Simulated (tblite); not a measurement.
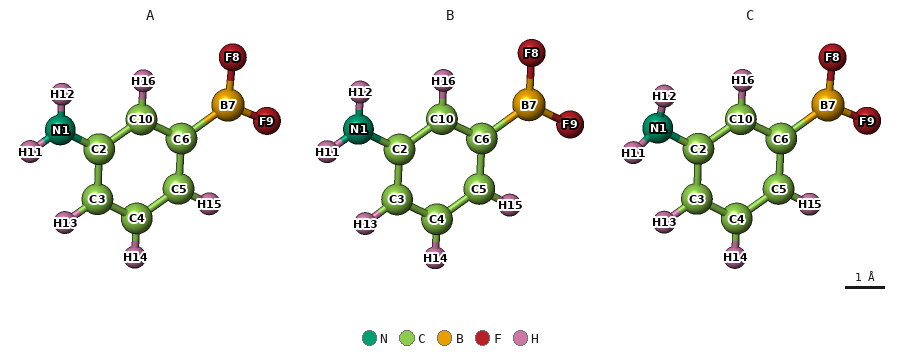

3 geometries from one relaxation of C6H6BF2N, in shuffled order. A ball-and-stick model, seen at a tilt.

Method: GFN2-xTB geometry optimisation, gas phase in tblite 0.8.0. 

Question: Order the frames from highest to lowest energy.

Answer: B, A, C. They are steps 0, 21, 57, at +0.762 eV, +0.017 eV relative to the last. The largest move after the best rigid fit is that of H11, 0.17 Å. By element the largest moves are H 0.17 Å, F 0.16 Å, N 0.15 Å, C 0.04 Å, B 0.04 Å. Near-neighbour distances that change, for instance: B7–F8 1.444 → 1.324 Å, N1–C2 1.446 → 1.376 Å, C3–C4 1.412 → 1.382 Å, N1–H11 1.035 → 1.006 Å. Bond angles that change, for instance: F8–B7–F9 119.3° → 113.5°, H11–N1–H12 119.5° → 115.2°, C2–N1–H11 120.4° → 117.0°. The energy falls by 0.762 eV in 57 geometry steps. The run took 1.2 s on 1 thread of Intel(R) Xeon(R) Processor @ 2.50GHz, on a shared host.
